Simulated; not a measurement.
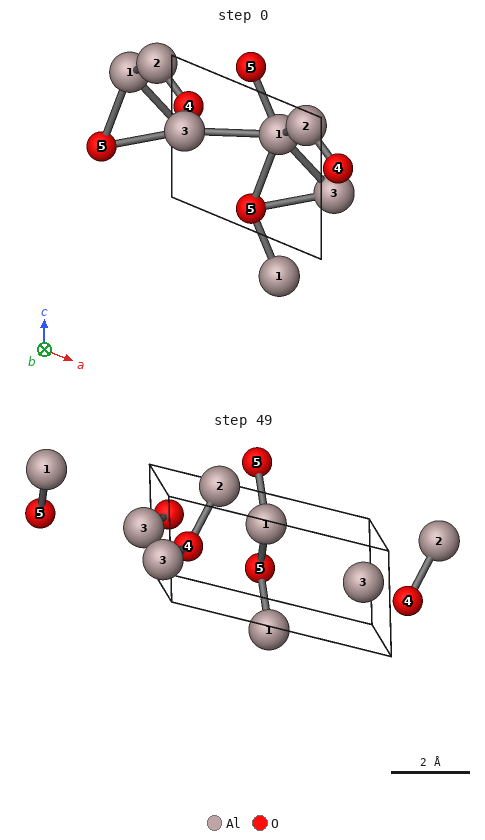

The structure of crystalline Al$_{3}$O$_{2}$ (built on the random type) (coarse preliminary run) before (top) and after (bottom) a relaxation, at one scale.

The picture is a ball-and-stick view of the cell of the calculation, seen along the b axis.

Case: random cell without symmetry.

All numbers below come from DFT PBE, scalar-relativistic, plane waves, PAW. Set-up: plane-wave cutoff 420 eV; k-point mesh 4 × 4 × 6; occupations gaussian; smearing width 0.1 eV; no spin polarisation; cell and atoms relaxed; force threshold 0.04 eV/Å; at most 70 steps.

**What changed between the two?**

The atom that moves furthest relative to the cell is Al2 (2.14 Å roughly along [2 0 1]). By element the largest moves are Al 2.14 Å, O 1.33 Å. The volume changes by +1.0 %, with a 4.242 → 5.868 Å (+38.3 %), b 4.919 → 4.533 Å (−7.8 %), c 3.904 → 2.799 Å (−28.3 %), α 109.7° → 90.9°, β 114.0° → 104.9°, γ 81.6° → 99.8°. Near-neighbour distances that change, for instance: Al1–Al2 2.130 → 5.187 Å, Al2–O5 3.657 → 1.861 Å, Al2–O4 3.046 → 1.838 Å, Al3–O5 2.203 → 3.238 Å. New near contacts form: Al2–O4 (3.05 → 1.84 Å), Al2–O5 (3.66 → 1.86 Å). Near contacts open: Al1–Al2 (2.13 → 5.19 Å), Al3–O5 (2.20 → 3.24 Å). Bond angles that change, for instance: Al1–O5–Al1 137.3° → 99.9°, O5–Al1–O5 137.3° → 99.9°, Al2–O4–Al3 108.9° → 125.3°. The space group stays P1 (No. 1). After 40 accepted moves (49 points after the start) the energy has fallen by 8.739 eV per cell of the calculation. The largest force component goes from 17 to 0.0058 eV/Å. Pressure: 36.35 GPa at the start and 0.07 GPa at the end. The line search rejected the trial steps at points 15, 20, 31, 33, 41 of the run, counted from 0. At 4 points the geometry stayed and the basis and grid were re-selected for the new cell (energy shift of 0.263 eV per cell of the calculation at most each time).

Limits of the set-up: the k-point mesh may be coarse for a cell with partly filled bands.

The PBE cell relaxation behind this (5 atoms in its input) took 2.5 min on one thread of Intel Xeon 6975P-C (Granite Rapids), with a peak memory of 0.43 GiB. Command: `dft run input.yaml --threads 1 --pin off --max-ram 2560MiB --backend cpu --events-out ev --progress --plain --runs-dir out`. The host was shared, and the program was a development build.
